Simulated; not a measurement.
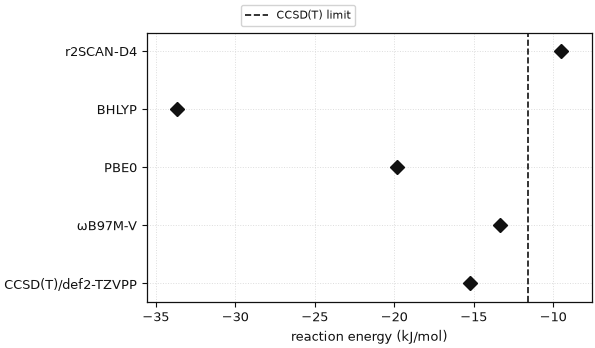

Electronic reaction energy of CH₆BClSi (BC([SiH3])Cl) + H₂ ([H][H]) → CH₄BCl (BCCl) + SiH₄ ([SiH4]) (SMILES in brackets) at several levels (functionals in def2-TZVPP unless a basis is named), isolated molecules at PBE0-D4 triple-zeta geometries, minima by their frequencies, no zero-point or thermal terms. The line is frozen-core CCSD(T) at the basis limit (MP2 extrapolated from triple and quadruple zeta, plus CCSD(T) less MP2 in a smaller set). No dispersion term is added to BHLYP and PBE0. The distance of CCSD(T)/def2-TZVPP to the limit includes basis error.

Question: Which level comes closest to the line (CCSD(T) limit), and which misses most?

Answer: Closest ωB97M-V (−13.3 kJ/mol), against −11.6 kJ/mol; farthest BHLYP (−33.6 kJ/mol).

Question: What do zero-point energy and temperature add?

Answer: Zero-point change 13.7 kJ/mol; at 298.15 K and 1 bar the CCSD(T) limit plus thermal terms gives an enthalpy of reaction of −1.4 and a free energy of −8.5 kJ/mol (harmonic PBE0-D4 modes, ideal gas).
